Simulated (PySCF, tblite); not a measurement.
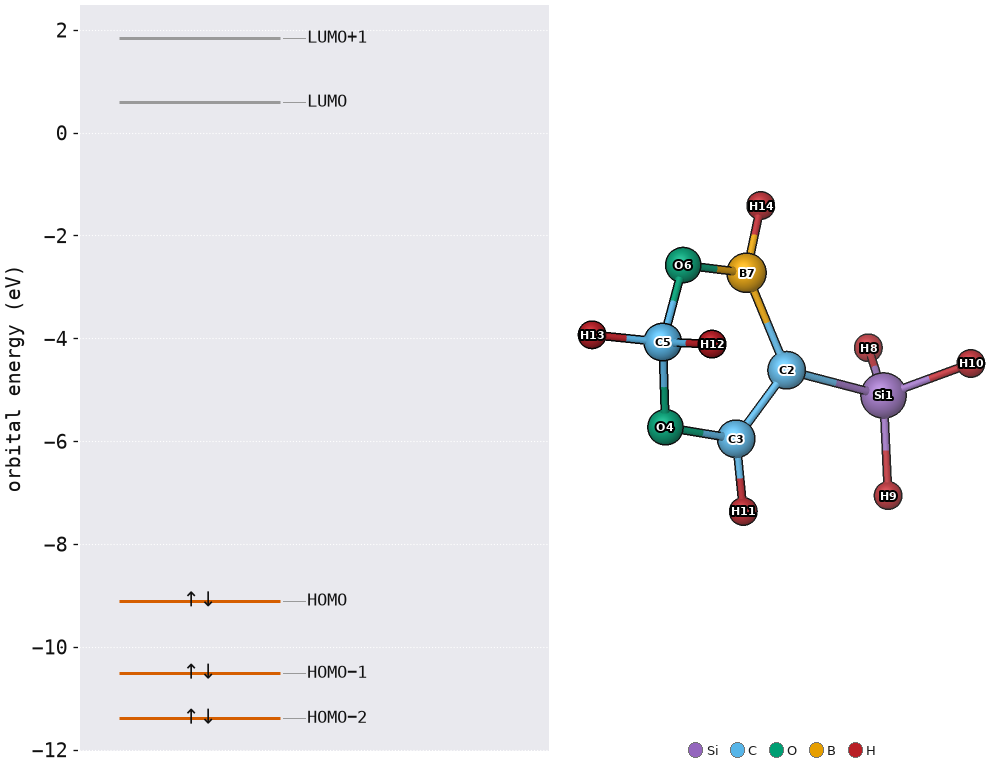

C₃H₇BO₂Si, SMILES [SiH3]C1=COCOB1. Kohn-Sham orbital energies near the frontier, ωB97X-D/def2-SVPD with PySCF, at a GFN2-xTB geometry (a minimum by its frequencies), isolated molecule; empty levels in grey, levels within 0.03 eV side by side.

Question: Where do the frontier orbitals lie?

Answer: HOMO at −9.11 eV, LUMO at 0.59 eV, 9.70 eV apart.

Question: How far below the HOMO does the next level lie?

Answer: 1.41 eV.

Question: List the levels with the atoms that carry most of them (a dash for levels above zero or within 0.03 eV of another, where shares mean little).

Answer:
| orbital | energy (eV) | Löwdin shares |
| --- | --- | --- |
| LUMO+1 | 1.84 | – |
| LUMO | 0.59 | – |
| HOMO | −9.11 | C2 30 %, O4 22 %, C3 18 % |
| HOMO−1 | −10.52 | C2 24 %, O6 20 %, B7 18 % |
| HOMO−2 | −11.39 | Si1 18 %, C2 17 %, O4 16 % |

Known limits of this run: the tight-binding geometry is rougher than a DFT one and adds to the error; empty levels above zero depend strongly on the basis.

Wall times with 14 atoms in the input: TDDFT wB97X-D/def2-SVPD in PySCF, 75 s, on one thread of Arm Neoverse N1. The hosts were shared with other jobs, which can slow a run.
